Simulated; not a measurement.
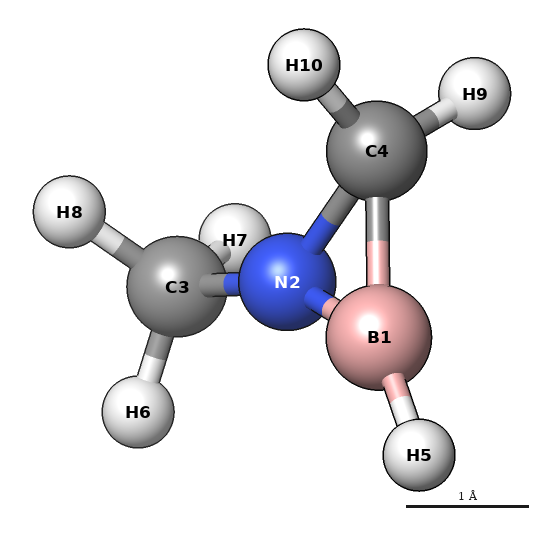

Numbered structure. The computed structure is the end point of a PBE0-D4/def2-TZVP optimisation.

Which atoms are bonded, and how long are the bonds?

| bond | length (Å) |
| --- | --- |
| B1–N2 | 1.340 |
| B1–C4 | 1.563 |
| B1–H5 | 1.184 |
| N2–C3 | 1.421 |
| N2–C4 | 1.464 |
| C3–H6 | 1.092 |
| C3–H7 | 1.095 |
| C3–H8 | 1.095 |
| C4–H9 | 1.092 |
| C4–H10 | 1.092 |

Run time: a run of the PBE0-D4/def2-TZVP relaxation behind this (10 atoms in its input) took 11 s of wall time on 4 threads of Arm Neoverse V2. The host was shared with other jobs. The program was a development build.
